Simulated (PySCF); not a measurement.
# Excited-state calculation, with input and output: C$_{4}$H$_{8}$O$_{4}$Si

System: C$_{4}$H$_{8}$O$_{4}$Si, SMILES CC(=O)O[SiH2]OC(C)=O.
Method: TDDFT wB97X/def2-SVPD, vertical, gas phase, core orbitals frozen in the response (PySCF 2.14.0).

The geometry comes from this level: GFN2-xTB. It belongs to a series of runs on one base structure; here: wB97X/def2-SVPD; 25 states; level_shift 0.1.

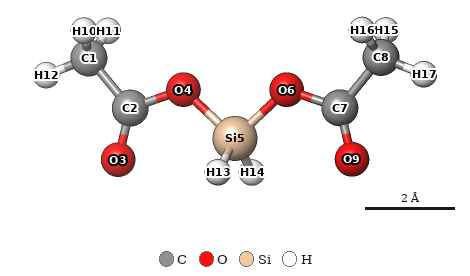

Figure 1. The structure (ball-and-stick view, seen at a tilt; atoms are numbered from 1 in the order of the input). Bond lengths as drawn: C–C 1.50 Å, C–H 1.09 Å, C–O 1.20 to 1.33 Å, H–Si 1.45 Å and O–Si 1.65 Å.

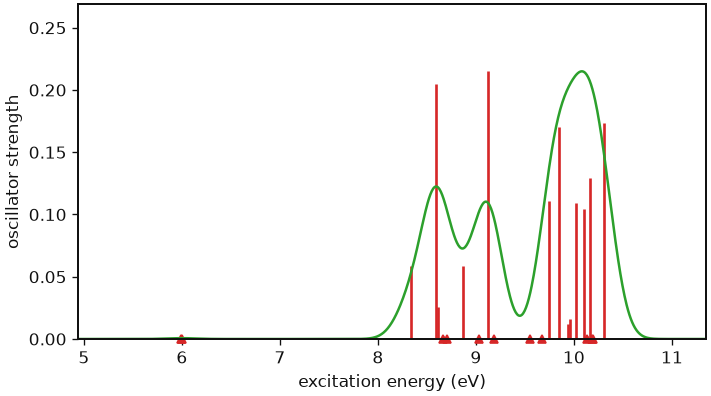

Figure 2. Computed excitations as sticks (degenerate states added up, dark ones marked on the axis), with a Gaussian envelope of 0.35 eV full width at half maximum, scaled to the tallest. Of the 25 states the lowest lies at 5.99 eV (f = 0.000); the strongest line is at 9.12 eV, or 136 nm (f = 0.215).

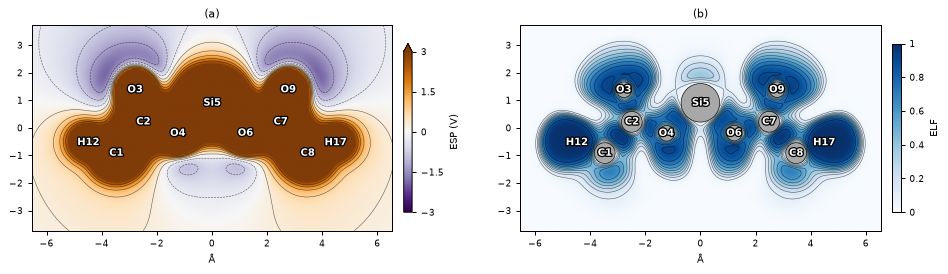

Figure 3. (a) electrostatic potential; (b) ELF on the plane of atoms C1, C2 and O4. Grey discs, where drawn, cover atomic cores. The section cuts through C, O, Si and H sites. C–O (1.20 Å): the ELF peaks at about 0.85 between the atoms (a double or triple bond). C–H (1.09 Å): the ELF climbs to about 1 towards the hydrogen, as it does in any bond to H (a covalent bond by its length).

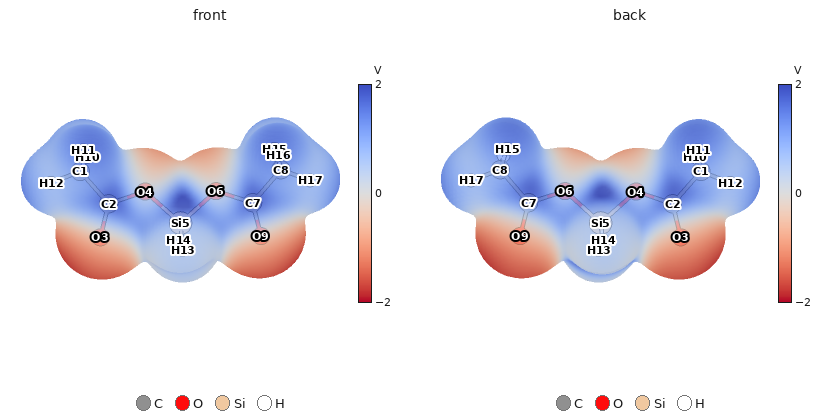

Figure 4. The electrostatic potential painted on the density surface at 0.004 e/bohr³, seen at a tilt and from behind; the colour scale runs from red (negative) to blue (positive).

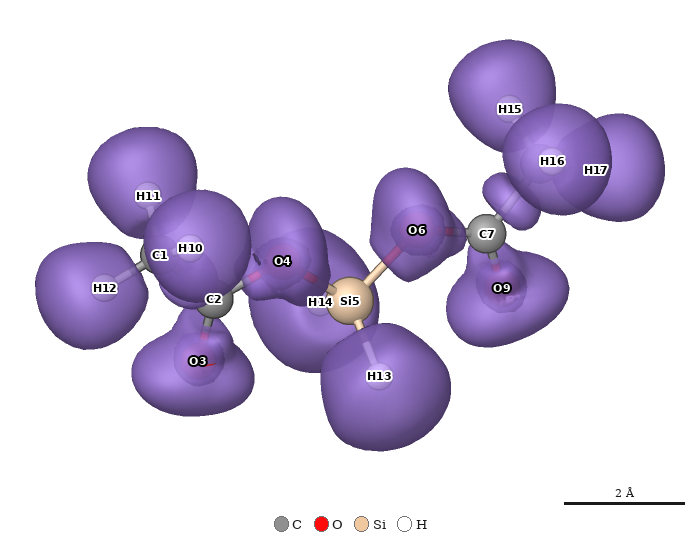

Figure 5. Isosurface of the ELF at 0.75 (purple), seen at a tilt. Only the valence region is drawn (cores and ρ < 0.01 e/Å³ removed). Along the contacts the grid gives the following. C–O (1.20 Å): the ELF peaks at about 0.85 between the atoms (a double or triple bond).

These pictures come from the run below.

### Input file
```
{"job": {"kind": "uv", "xc": "wB97X", "basis": "def2-SVPD", "nstates": 25, "ntriplets": 5, "tda": false, "scf": {"level_shift": 0.1}}, "charge": 0, "multiplicity": 1}
C      3.494365     0.052545     0.815451
C      2.475350     0.103783    -0.285037
O      2.721995     0.202024    -1.455719
O      1.227105     0.029327     0.166640
Si    -0.033077     0.073212    -0.898518
O     -1.225559    -0.040112     0.236246
C     -2.502033    -0.051998    -0.136152
C     -3.441951    -0.167590     1.028311
O     -2.828911     0.023712    -1.288553
H      3.321882     0.879786     1.500165
H      3.375049    -0.874509     1.371588
H      4.494927     0.114320     0.399004
H     -0.086690     1.356241    -1.575437
H     -0.024525    -1.102862    -1.749575
H     -3.225817    -1.084185     1.572678
H     -3.279333     0.670308     1.702408
H     -4.469776    -0.171971     0.679053
```

The first line tells a small driver script what to run in PySCF; the rest is the geometry in Å.

Launch command:
```bash
OMP_NUM_THREADS=1 python <driver script> task.json out
```

### The program's output
```
final grid: 144568 points
cycle   1  E = -746.8481595025  dE =  1.904e+00  |g| = 1.351e+00  |ddm| = 6.617e+00
cycle   2  E = -746.9006804975  dE = -5.252e-02  |g| = 1.393e+00  |ddm| = 4.716e+00
cycle   3  E = -747.2214339861  dE = -3.208e-01  |g| = 1.499e-01  |ddm| = 2.085e+00
cycle   4  E = -747.2250337268  dE = -3.600e-03  |g| = 6.867e-02  |ddm| = 3.355e-01
cycle   5  E = -747.2259690053  dE = -9.353e-04  |g| = 1.042e-02  |ddm| = 1.323e-01
cycle   6  E = -747.2260152068  dE = -4.620e-05  |g| = 2.779e-03  |ddm| = 4.430e-02
cycle   7  E = -747.2260208632  dE = -5.656e-06  |g| = 1.063e-03  |ddm| = 1.482e-02
cycle   8  E = -747.2260216619  dE = -7.987e-07  |g| = 4.248e-04  |ddm| = 4.742e-03
cycle   9  E = -747.2260217818  dE = -1.199e-07  |g| = 1.318e-04  |ddm| = 2.035e-03
cycle  10  E = -747.2260217943  dE = -1.255e-08  |g| = 3.094e-05  |ddm| = 7.410e-04
cycle  11  E = -747.2260217952  dE = -9.254e-10  |g| = 1.230e-05  |ddm| = 1.884e-04
level shift removed, Fock matrix diagonalised once more
converged SCF energy = -747.2260217952

Static polarisability (au): isotropic 82.573, principal 64.626 82.809 100.284

Singlet excitations
state   eV       nm        f      main configurations
  1   5.9890    207.0   0.00002   H->L+1 0.52, H-1->L+2 0.43
  2   5.9983    206.7   0.00139   H-1->L+1 0.49, H->L+2 0.45
  3   8.3320    148.8   0.02762   H->L+3 0.38, H-1->L 0.24, H-2->L+1 0.10
  4   8.3360    148.7   0.03107   H-1->L+3 0.36, H->L 0.36
  5   8.5911    144.3   0.20517   H-3->L+1 0.38, H-2->L+2 0.27, H->L 0.17
  6   8.6166    143.9   0.02584   H-2->L+1 0.39, H-1->L 0.23, H-3->L+2 0.21
  7   8.6683    143.0   0.00223   H-4->L+1 0.52, H-6->L+2 0.34
  8   8.7028    142.5   0.00002   H-4->L+2 0.45, H-6->L+1 0.44
  9   8.8643    139.9   0.05869   H-2->L 0.60, H-2->L+4 0.19
 10   9.0353    137.2   0.00002   H-2->L+3 0.51, H-2->L+6 0.26, H-2->L+9 0.09
 11   9.1211    135.9   0.21500   H->L+4 0.34, H-1->L+3 0.19, H->L 0.16
 12   9.1835    135.0   0.00134   H-1->L+4 0.27, H-1->L 0.22, H->L+3 0.17
 13   9.5490    129.8   0.00001   H-3->L 0.65
 14   9.6775    128.1   0.00158   H-3->L+3 0.55, H-3->L+6 0.13, H-2->L+4 0.12
 15   9.7483    127.2   0.11050   H-1->L+4 0.23, H-5->L+1 0.21, H-2->L+1 0.19
 16   9.8461    125.9   0.16994   H->L+4 0.32, H-2->L+2 0.19, H-5->L+2 0.11
 17   9.9449    124.7   0.01239   H->L+5 0.38, H-2->L+2 0.14, H-1->L+6 0.11
 18   9.9641    124.4   0.01592   H-1->L+5 0.36, H-1->L+4 0.24
 19  10.0178    123.8   0.10925   H-2->L+4 0.51, H-2->L+5 0.13, H-2->L 0.12
 20  10.0989    122.8   0.10428   H->L+6 0.27, H-1->L+5 0.17, H-3->L+2 0.12
 21  10.1359    122.3   0.00230   H-1->L+6 0.24, H-3->L+1 0.15, H->L+5 0.10
 22  10.1594    122.0   0.12922   H-4->L 0.69, H-4->L+4 0.12
 23  10.1896    121.7   0.00008   H->L+2 0.35, H-1->L+1 0.27
 24  10.1962    121.6   0.00002   H-1->L+2 0.36, H->L+1 0.26
 25  10.3052    120.3   0.17315   H-4->L+3 0.47, H-6->L 0.20, H-4->L+6 0.08

Triplet excitations (Tamm-Dancoff, eV): 5.5070 5.5115 6.4737 6.4835 8.2335
```

### Results in brief

```csv
quantity,value
outcome,converged
total energy,−747.226022 hartree
HOMO,−10.90 eV
LUMO,2.00 eV
dipole moment,3.87 D
mean polarisability,82.57 a.u.
lowest singlet excitation,5.99 eV
hardware,"1 CPU thread, shared host"
wall time,4 min
peak memory,1.3 GiB
```

### Notes

Settings chosen away from the usual ones: wB97X/def2-SVPD; 25 states; level_shift 0.1.

Hardware: one thread of Arm Neoverse N1. The machine was shared with other jobs.
